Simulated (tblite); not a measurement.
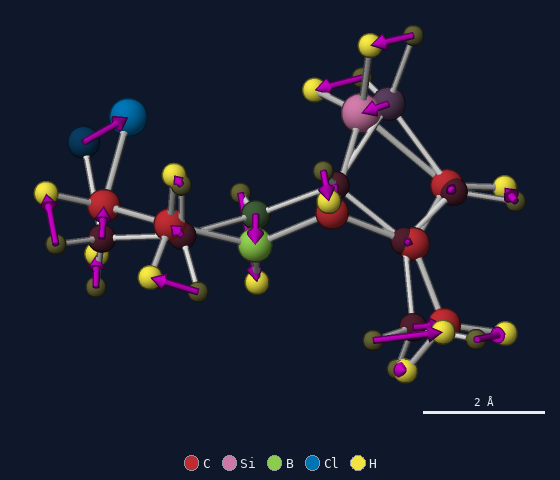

A relaxation of C$_{6}$H$_{12}$BClSi. The starting structure is drawn faded, the final one solid; purple arrows show the displacements, at their true length. The two geometries are superimposed by the best rigid fit.

Style: ball-and-stick. Shown at a tilt.

Computed with tblite 0.8.0, GFN2-xTB geometry optimisation, gas phase. 

> Which element moves most?

Hydrogen: up to 1.59 Å, against 0.96 Å for chlorine.

> What did the optimiser do to the structure, and how much energy did it gain?

Over 163 geometry steps the energy falls by 117.9 kJ/mol. The atom that moves furthest after the best rigid fit is an H atom (1.59 Å). Largest moves by element: H 1.59 Å, Cl 0.96 Å, B 0.63 Å, C 0.58 Å, Si 0.49 Å. Near-neighbour distances that change, for instance: C–Si 1.810 → 1.983 Å, B–C 1.598 → 1.526 Å, C–Si 1.816 → 1.874 Å, C–H 1.127 → 1.091 Å. Among the angles between lasting bonds that change: C–C–C 97.4° → 106.2°, Si–C–B 115.1° → 106.7°, B–C–H 104.2° → 112.1°. Among other motions, torsion angles change about C–C by about 30°. The run took 2.9 s on 1 thread of Arm Neoverse N1, with other jobs on the host.
